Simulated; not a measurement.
# SnSe (SMILES [Se][Sn]) at 5 levels

Wanted: a comparison of 5 runs (CAM-B3LYP/STO-3G, PBE/STO-3G, PBE0/STO-3G, r2SCAN/STO-3G, RPA@PBE/STO-3G) of SnSe. 

The results are computed with an electronic-structure code.

57 further runs of the same task are left out: 19 that didn't finish, 38 set aside as unsound or not needed.

### 1 The system as given

SnSe has 2 atoms, charge 0, and is taken as a singlet. As SMILES, `[Se][Sn]`. The Sn2–Se1 distance was set to 3.488 Å, away from the relaxed value.

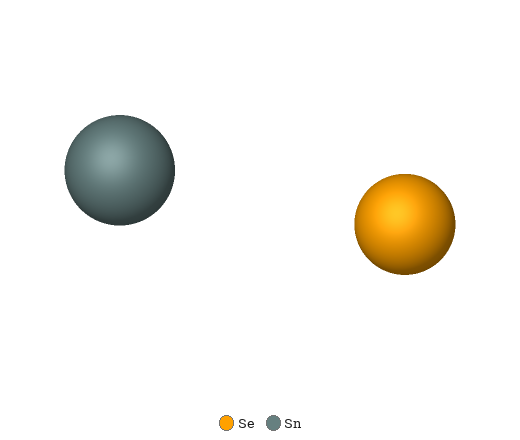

Viewed from a chosen angle; selenium orange, tin teal.

### 2 The energy at CAM-B3LYP/STO-3G (run 1)

input.yaml

```yaml
crystal:
  periodic: [false, false, false]
  atoms:
    - {symbol: Se, position_ang: [0.000000, -0.000000, -1.156090]}
    - {symbol: Sn, position_ang: [-0.000000, 0.000000, 2.331810]}
basis:
  gaussian:
    orbitals: STO-3G
hamiltonian:
  xc: {name: CAM-B3LYP}
accuracy: high
```

On the command line:

```console
$ dft run input.yaml --threads 1 --pin off --max-ram 3480MiB --events-out events.jsonl --progress --plain --runs-dir runs
```

Standard output:

```text
Warning: RAYON_NUM_THREADS=1 ignored (pool sized by the plan → 1); use --threads N
Functional definition: CAM-B3LYP
  name "CAM-B3LYP"
  parameter alpha = 0.19
  parameter beta = 0.46
  parameter omega = 0.33/bohr
  parameter ac = 0.81
  exchange = (1 - alpha - beta)*b88_x + beta*b88_x_sr(omega) + alpha*exact_x + beta*exact_x_lr(omega)
  correlation = (1 - ac)*vwn5_c + ac*lyp_c
669 factors; integrals over basis functions are off by at most 5.0e-9 eV
135 factors; integrals over basis functions are off by at most 7.7e-10 eV
mean field evaluation 1: about -226934.9895 eV, gradient 2.2e1 eV
mean field evaluation 2: about -226837.3781 eV, gradient 4.2e1 eV
mean field evaluation 4: about -226940.4909 eV, gradient 2.5e1 eV
mean field evaluation 8: about -226940.4858 eV, gradient 2.5e1 eV
mean field evaluation 16: about -226948.7650 eV, gradient 5.7e-5 eV
mean field evaluation 32: about -226947.9769 eV, gradient 8.5e0 eV
mean field -226948.76495616 eV, -8340.2132807410 hartree, gradient 2.5e-8 eV, S^2 0.000000; 3 other end points of the search recorded, 0 dependent functions left out
reference -226948.76497017 eV, -8340.2132812558 hartree; 42, 42 occupied and 3, 3 virtual orbitals, 669 factors
Total energy: -226948.76497017 eV, -8340.2132812558 hartree
```

It took 3.6 s on 1 thread of Arm Neoverse V1, shared host; peak memory 0.15 GiB.

### 3 A single-point energy at PBE/STO-3G (run 2)

molecule.yaml

```yaml
crystal:
  periodic: [false, false, false]
  atoms:
    - {symbol: Se, position_ang: [0.000000, -0.000000, -1.156090]}
    - {symbol: Sn, position_ang: [-0.000000, 0.000000, 2.331810]}
basis:
  gaussian:
    orbitals: STO-3G
hamiltonian:
  xc: pbe
accuracy: high
```

On the command line:

```console
$ dft run molecule.yaml --threads 1 --pin off --max-ram 3480MiB --events-out events.jsonl --progress --plain --runs-dir runs
```

Standard output:

```text
Warning: RAYON_NUM_THREADS=1 ignored (pool sized by the plan → 1); use --threads N
Functional definition: PBE
  name "PBE"
  parameter kappa = 0.804
  parameter beta = 0.06672455060314922
  exchange = pbe_x(kappa = kappa, mu = beta*pi^2/3)
  correlation = pbe_c(beta = beta)
669 factors; integrals over basis functions are off by at most 5.0e-9 eV
mean field evaluation 1: about -226900.7794 eV, gradient 2.4e1 eV
mean field evaluation 2: about -226799.3424 eV, gradient 3.3e1 eV
mean field evaluation 4: about -226900.6618 eV, gradient 2.4e1 eV
mean field evaluation 8: about -226915.7079 eV, gradient 1.3e-2 eV
mean field evaluation 16: about -226906.7945 eV, gradient 2.2e1 eV
mean field evaluation 32: about -226915.6838 eV, gradient 1.6e-3 eV
mean field evaluation 64: about -226910.7749 eV, gradient 4.7e-2 eV
mean field evaluation 96: about -226914.2462 eV, gradient 5.9e-1 eV
mean field -226915.68380554 eV, -8338.9975708789 hartree, gradient 1.8e-8 eV, S^2 0.000000; 6 other end points of the search recorded, 0 dependent functions left out
reference -226915.68380749 eV, -8338.9975709503 hartree; 42, 42 occupied and 3, 3 virtual orbitals, 669 factors
Total energy: -226915.68380749 eV, -8338.9975709503 hartree
```

It took 7.2 s on 1 thread of Arm Neoverse V1, shared host; peak memory 0.1 GiB.

Runs 3 to 4 aren't shown in full; the table further down has their settings and results.

### 4 The energy at RPA@PBE/STO-3G (run 5)

Changes to input.yaml since step 2:

```diff
@@ -6,6 +6,5 @@
 basis:
-  gaussian:
-    orbitals: STO-3G
-hamiltonian:
-  xc: {name: CAM-B3LYP}
+  gaussian: {orbitals: STO-3G}
+hamiltonian: {xc: pbe}
+correlation: {method: rpa, frozen_orbitals: {Se: 9, Sn: 18}}
 accuracy: high
```

On the command line:

```console
$ dft run input.yaml --threads 1 --pin off --max-ram 3480MiB --events-out events.jsonl --progress --plain --runs-dir runs
```

Standard output:

```text
Warning: RAYON_NUM_THREADS=1 ignored (pool sized by the plan → 1); use --threads N
[... 6 set-up lines as earlier in the session ...]
669 factors; integrals over basis functions are off by at most 5.0e-9 eV
mean field evaluation 1: about -226900.7794 eV, gradient 2.4e1 eV
mean field evaluation 2: about -226900.7664 eV, gradient 2.4e1 eV
mean field evaluation 4: about -226896.4446 eV, gradient 1.9e1 eV
mean field evaluation 8: about -226915.6812 eV, gradient 5.7e-1 eV
mean field evaluation 16: about -226915.6838 eV, gradient 1.8e-8 eV
mean field evaluation 32: about -226915.6835 eV, gradient 2.7e-1 eV
mean field evaluation 64: about -226908.3417 eV, gradient 1.7e1 eV
mean field evaluation 96: about -226907.9200 eV, gradient 1.7e1 eV
mean field evaluation 128: about -226914.8653 eV, gradient 6.3e0 eV
mean field evaluation 160: about -226887.4018 eV, gradient 3.2e1 eV
mean field evaluation 192: about -226914.0875 eV, gradient 8.7e0 eV
mean field -226915.68380554 eV, -8338.9975708789 hartree, gradient 1.8e-8 eV, S^2 0.000000; 9 other end points of the search recorded, 0 dependent functions left out; unrestricted orbitals would lower it
mean field evaluation 224: about -226853.4896 eV, gradient 5.6e-1 eV
unrestricted determinant -226853.53932055 eV, -8336.7138031783 hartree, S^2 1.4279
27 core orbitals not correlated: weight in the atoms' cores, before any rotation towards them, 1.000 or more for the frozen orbitals, at most 0.000 for the correlated occupied ones
reference -226849.33551745 eV, -8336.5593162640 hartree; 15, 15 occupied and 3, 3 virtual orbitals, 669 factors
Total energy: -226856.68641732 eV, -8336.8294568517 hartree
```

Run time: 12 s. Hardware: 1 thread of Arm Neoverse V1, shared host; peak memory 0.19 GiB.

### 5 Overview of the runs

| run | level | frozen core orbitals | energy (Eh) | wall time |
| --- | --- | --- | --- | --- |
| 1 | CAM-B3LYP/STO-3G | – | -8340.213281 | 3.6 s |
| 2 | PBE/STO-3G | – | -8338.997571 | 7.2 s |
| 3 | PBE0/STO-3G | – | -8339.505501 | 2.4 s |
| 4 | r2SCAN/STO-3G | – | -8340.281466 | 20 s |
| 5 | RPA@PBE/STO-3G | 27 | -8336.829457 | 12 s |

### 6 Results

| quantity | value |
| --- | --- |
| run 5: total energy | -8336.82946 Eh |
| run 5: RPA correlation energy (valence) | -270.1 mEh |

**Reading.** Totals of different functionals can't be ranked against each other. In run 5 the log says that unrestricted orbitals would lower the reference, so the values rest on an unstable closed-shell determinant (other closed-shell runs at this shape may share the fault). In runs 1, 2, 3, 4, 5 the basis is minimal, so the values are rough. In runs 1, 2, 3, 4, 5 relativity is left out where basis or elements ask for it. All runs together took 45 s, the longest 20 s.
